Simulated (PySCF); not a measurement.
**C5H12S (butyl methyl sulfide): levels of theory compared**

We compute a comparison of 6 runs (BLYP/6-31G*, PBE/6-31G*, SVWN5/6-31G*, TPSS/6-31G*, revPBE/6-31G*, CCSD(T)/6-31G*) of C5H12S (butyl methyl sulfide). The job is set up through a Python script.

Program for the calculation: PySCF 2.14.0.

## Step 1: The system as given

C5H12S: 18 atoms, total charge 0, spin state singlet. As SMILES, `CCCCSC`. The coordinates come from a GFN2-xTB relaxation. This is one conformer, not always the lowest.

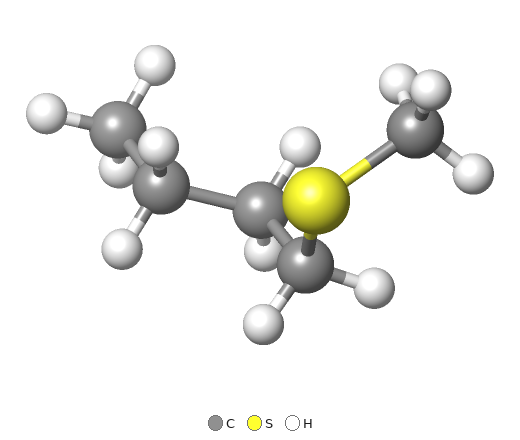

The structure, seen from a chosen angle (carbon grey, sulfur yellow, hydrogen white).

## Step 2: The energy at BLYP/6-31G(d) (spherical functions) (run 1)

Contents of calc.py:

```python
# butyl methyl sulfide
from pyscf import gto, dft

mol = gto.M(
    atom=[
    ('C', (1.106340, -0.505360, 2.343420)),
    ('C', (1.195390, -0.263340, 0.842380)),
    ('C', (-0.035980, -0.787500, 0.108760)),
    ('C', (0.035510, -0.530250, -1.388930)),
    ('S', (0.008650, 1.241690, -1.825320)),
    ('C', (-1.762300, 1.586200, -1.626280)),
    ('H', (0.238660, -0.000360, 2.762890)),
    ('H', (1.018080, -1.569230, 2.555000)),
    ('H', (1.995700, -0.129110, 2.842880)),
    ('H', (1.296080, 0.806210, 0.647310)),
    ('H', (2.085340, -0.757010, 0.445210)),
    ('H', (-0.126530, -1.865830, 0.267520)),
    ('H', (-0.932220, -0.318540, 0.522040)),
    ('H', (0.973670, -0.905300, -1.797210)),
    ('H', (-0.794990, -1.001780, -1.915610)),
    ('H', (-1.911490, 2.621930, -1.911940)),
    ('H', (-2.056580, 1.443870, -0.590640)),
    ('H', (-2.333320, 0.933690, -2.281460)),
],
    verbose=4,
    basis='6-31g*',
    max_memory=1860,
)

myscf = dft.RKS(mol)
myscf.xc = 'blyp'
myscf.grids.level = 5
myscf.conv_tol = 1e-10
myscf.kernel()
if not myscf.converged:
    myscf = myscf.newton().run(myscf.mo_coeff, myscf.mo_occ)

etot = myscf.e_tot
print(f'total energy: {etot:.8f} hartree')
```

On the command line:

```
$ OMP_NUM_THREADS=1 python calc.py
```

Output:

```text
PySCF version 2.14.0

[... 92 lines left out ...]
converged SCF energy = -595.775130292519
total energy: -595.77513029 hartree
```

Wall time 57 s (1 thread of Intel Xeon at 2.70GHz, shared host); peak memory 0.63 GiB.

## Step 3: A single-point energy at PBE/6-31G(d) (spherical functions) (run 2)

Contents of run.py:

```python
# butyl methyl sulfide
from pyscf import gto, dft

system = gto.Mole()
system.atom = '''
C    1.106340  -0.505360   2.343420
C    1.195390  -0.263340   0.842380
C   -0.035980  -0.787500   0.108760
C    0.035510  -0.530250  -1.388930
S    0.008650   1.241690  -1.825320
C   -1.762300   1.586200  -1.626280
H    0.238660  -0.000360   2.762890
H    1.018080  -1.569230   2.555000
H    1.995700  -0.129110   2.842880
H    1.296080   0.806210   0.647310
H    2.085340  -0.757010   0.445210
H   -0.126530  -1.865830   0.267520
H   -0.932220  -0.318540   0.522040
H    0.973670  -0.905300  -1.797210
H   -0.794990  -1.001780  -1.915610
H   -1.911490   2.621930  -1.911940
H   -2.056580   1.443870  -0.590640
H   -2.333320   0.933690  -2.281460
'''
system.charge = 0
system.basis = '6-31g*'
system.max_memory = 1860
system.verbose = 4
system.spin = 0
system.build()

ks = dft.RKS(system, xc='pbe')
ks.grids.level = 5
ks.conv_tol = 1e-10
ks.kernel()
if not ks.converged:
    ks = ks.newton().run(ks.mo_coeff, ks.mo_occ)

e_tot = ks.e_tot
print('E(%s) = %.9f' % ('PBE', e_tot))
```

On the command line:

```
$ OMP_NUM_THREADS=1 python run.py
```

Output:

```text
PySCF version 2.14.0

[... 91 lines left out ...]
converged SCF energy = -595.459288603942
E(PBE) = -595.459288604
```

Run time: 53 s. Hardware: 1 thread of Intel Xeon at 2.70GHz, shared host; peak memory 0.63 GiB.

Runs 3 to 5 aren't shown in full; the table further down has their settings and results.

## Step 4: The energy at CCSD(T)/6-31G(d) (spherical functions) (run 6)

Contents of job.py:

```python
from pyscf import gto, cc

system = gto.M(
    atom='''
C      2.090680    -0.954992     4.428422
C      2.258960    -0.497640     1.591867
C     -0.067992    -1.488159     0.205527
C      0.067104    -1.002027    -2.624697
S      0.016346     2.346454    -3.449355
C     -3.330264     2.997484    -3.073224
H      0.451002    -0.000680     5.221105
H      1.923892    -2.965415     4.828250
H      3.771326    -0.243983     5.372265
H      2.449236     1.523516     1.223239
H      3.940721    -1.430542     0.841325
H     -0.239107    -3.525908     0.505540
H     -1.761640    -0.601953     0.986513
H      1.839970    -1.710769    -3.396235
H     -1.502313    -1.893090    -3.619978
H     -3.612193     4.954730    -3.613043
H     -3.886373     2.728519    -1.116148
H     -4.409336     1.764418    -4.311335
''',
    charge=0,
    max_memory=1860,
    spin=0,
    unit='bohr',
    verbose=4,
    basis='6-31g*',
)

hf = system.RHF()
hf.conv_tol = 1e-10
hf.kernel()
if not hf.converged:
    hf = hf.newton().run(hf.mo_coeff, hf.mo_occ)

mycc = cc.CCSD(hf, frozen=10)
mycc.kernel()
e_t = mycc.ccsd_t()
energy = mycc.e_tot + e_t
print('E = %.10f Eh' % energy)
```

On the command line:

```
$ OMP_NUM_THREADS=1 python job.py
```

Output:

```text
PySCF version 2.14.0

[... 74 lines left out ...]
converged SCF energy = -593.83414651925
[... 12 lines left out ...]
Init t2, MP2 energy = -594.609089964068  E_corr(MP2) -0.774943444818486
[... 11 lines left out ...]
CCSD converged
[... 2 lines left out ...]
E = -594.7126688716 Eh
```

Wall time 1.9 min (1 thread of Intel Xeon at 2.70GHz, shared host); peak memory 1 GiB.

## Step 5: All runs side by side

| run | level | integration grid | frozen core orbitals | energy (Eh) | dipole moment (D) of the reference | HOMO energy (eV) | LUMO energy (eV) | wall time |
| --- | --- | --- | --- | --- | --- | --- | --- | --- |
| 1 | BLYP/6-31G* (spherical functions) | 5 | – | -595.775130 | 1.63 | -4.62 | 0.75 | 57 s |
| 2 | PBE/6-31G* (spherical functions) | 5 | – | -595.459289 | 1.69 | -4.80 | 0.60 | 53 s |
| 3 | SVWN5/6-31G* (spherical functions) | 5 | – | -592.652785 | 1.72 | -4.87 | 0.43 | 29 s |
| 4 | TPSS/6-31G* (spherical functions) | 5 | – | -595.986429 | 1.71 | -4.94 | 0.78 | 99 s |
| 5 | revPBE/6-31G* (spherical functions) | 5 | – | -595.783125 | 1.69 | -4.77 | 0.68 | 52 s |
| 6 | CCSD(T)/6-31G* (spherical functions) | – | 10 | -594.712669 | 1.75 | -8.99 | 5.41 | 1.9 min |

## Step 6: Summary of results

```
                                           quantity          value
                                run 6: total energy  -594.71267 Eh
        run 6: dipole moment (Hartree–Fock density)         1.75 D
         run 6: HOMO energy (Hartree–Fock orbitals)       -8.99 eV
         run 6: LUMO energy (Hartree–Fock orbitals)        5.41 eV
       run 6: HOMO–LUMO gap (Hartree–Fock orbitals)       14.39 eV
run 6: correlation energy (10 core orbitals frozen)     -878.5 mEh
                              run 6: (T) correction     -24.98 mEh
                               run 6: T1 diagnostic          0.008
```

**Reading.** Over runs 1, 2, 3, 4, 5 the dipole moment (its size) runs from 1.63 D (BLYP/6-31G*) to 1.72 D (SVWN5/6-31G*). Over runs 1, 2, 3, 4, 5 the HOMO–LUMO gap runs from 5.30 eV (SVWN5/6-31G*) to 5.72 eV (TPSS/6-31G*). Totals of different functionals can't be ranked against each other. All runs together took 6.8 min, the longest 1.9 min.
